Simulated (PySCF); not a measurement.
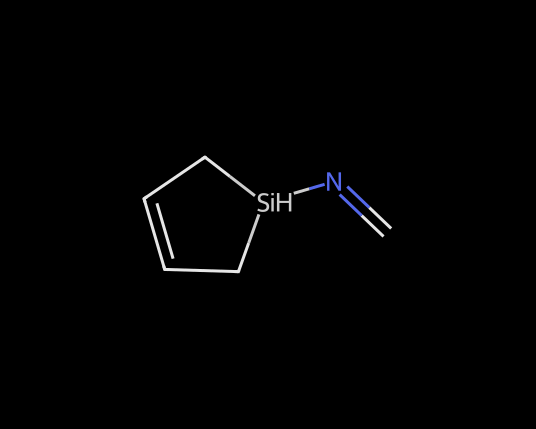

Figure made from data computed with PySCF.

Skeletal drawing of a molecule.

Write the SMILES.

Answer. C=N[SiH]1CC=CC1

What is the molecular formula?

Answer. C5H9NSi.

The PBE0-D3(BJ)/def2-SVP geometry optimisation behind this (16 atoms in its input) took 85 s (wall time) on one thread of Intel Xeon Platinum 8259CL, with a peak memory of 0.59 GiB. The host was shared with other jobs, which can slow a run.
